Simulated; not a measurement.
# 94SiO₂–6TiO₂ (mol %) glass before and after relaxation

A 94SiO₂–6TiO₂ (mol %) glass at 2.27 g/cm³. The cell comes from a melt at 5000 K, run with the pair potential of Pedone and co-workers (2006) and cooled to 300 K at 50 K/ps. After that cell and atoms were relaxed with PBE, which took the density from 2.27 to 2.44 g/cm³. The plots compare the cell that the potential left with the relaxed one, as smoothed shares.

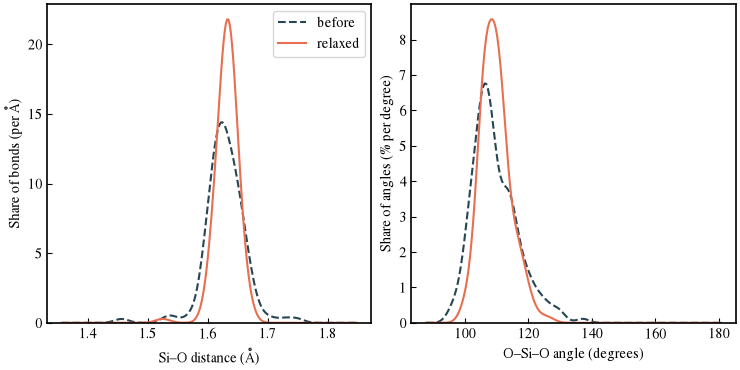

The mean Si–O bond goes from 1.629 to 1.632 Å, and its spread from 0.034 to 0.017 Å. The O–Si–O angles average 109.5° before and 109.6° after, with standard deviations of 7.1° and 4.6°. The relaxation frees 51 meV per atom. No Si atom changes its number of O neighbours.

Values given without a source come from calculations.

Run times and hardware (PBE, TiSi15O32, 96 atoms, k-mesh 1×1×1, cutoff 420 eV), all on 4 threads of Arm Neoverse V1, shared host:

| run | wall time |
| --- | --- |
| SCF | 16 s |
| cell relaxation | 4.3 min |
